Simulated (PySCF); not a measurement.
**C5H6O (SMILES C#CCCC=O): density, localisation and related maps**

Input file:

```
{"job": {"xc": "PBE0", "basis": "pcSseg-1", "kind": "nmr", "pop": true}, "charge": 0, "multiplicity": 1}
C      2.316695     0.701795    -0.686432
C      1.422538    -0.060441    -0.393393
C      0.333225    -0.957281    -0.024708
C     -0.818605    -0.258126     0.708260
C     -1.518846     0.781117    -0.127721
O     -2.710416     0.931247    -0.157034
H      3.115844     1.369290    -0.950138
H      0.733497    -1.758709     0.617246
H     -0.047464    -1.458155    -0.931260
H     -0.417800     0.257872     1.599016
H     -1.569555    -0.983300     1.054090
H     -0.837916     1.434005    -0.733951
```

Launched as:

```sh
OMP_NUM_THREADS=1 python ens_run.py task.json out
```

Geometry: PBE0-D3(BJ)/def2-SVP.

Theory: PBE0/pcSseg-1, SCF density, gas phase, non-relativistic in PySCF.

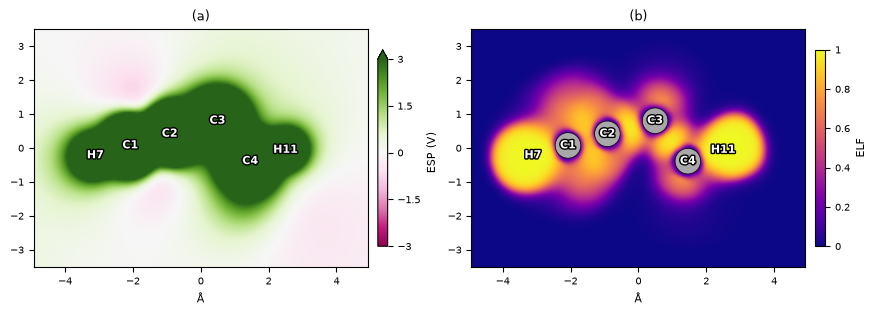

Figure 1. (a) electrostatic potential; (b) ELF on the plane of atoms C2, C3 and C4. Grey discs cover the atomic cores in the ELF map.

> Interpret the plot.

Atoms in the plane: C and H. C–C (1.21 Å): the ELF peaks at about 0.85 between the atoms: a short, multiple covalent bond. C–H (1.07 Å): the ELF climbs to about 1 towards the hydrogen, as it does in any bond to H; an ordinary covalent bond to hydrogen. In this plane, outside the dense part of the molecule, the potential is most negative (−0.7 V) near C1.

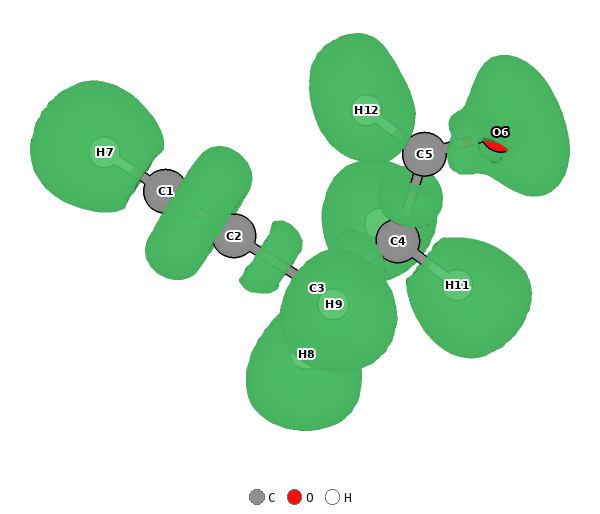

Figure 2. Isosurface of the ELF at 0.75 (green), seen across its widest extent. Core shells and regions of very low density are left out.

> Describe the localisation domains.

The ELF exceeds this value in four regions between bonded C–C atoms (shared pairs), six regions around hydrogen nuclei and one region on O in which the atom's valence shell and bonds are merged. Along the contacts the grid gives the following. C–O (1.20 Å): the ELF peaks at about 0.85 between the atoms; a multiple bond.

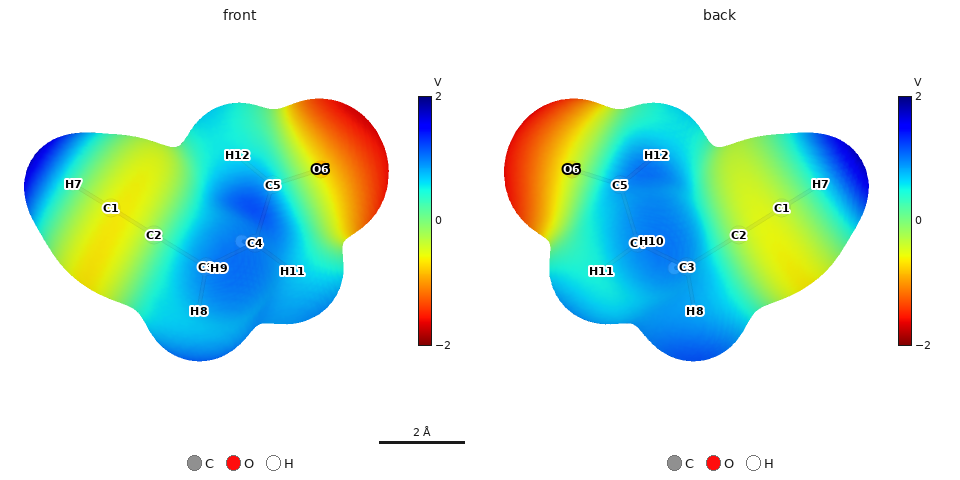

Figure 3. The molecular electrostatic potential painted on the density surface at 0.002 e/bohr³, seen from the front and from behind; red is negative and blue positive.

> Which sites attract a positive test charge, and which a negative one?

A positive charge is drawn to the negative regions and a negative charge to the positive ones. The most negative region (about −1.6 V) lies over O6, the most positive (about +1.7 V) over H7. O6 is a likely acceptor of a hydrogen bond.

Cost: the PBE0/pcSseg-1 NMR shielding run behind this (12 atoms in its input) took 13 s on one thread of Arm Neoverse V1, with a peak memory of 0.66 GiB. The host was shared, so the time is rough.
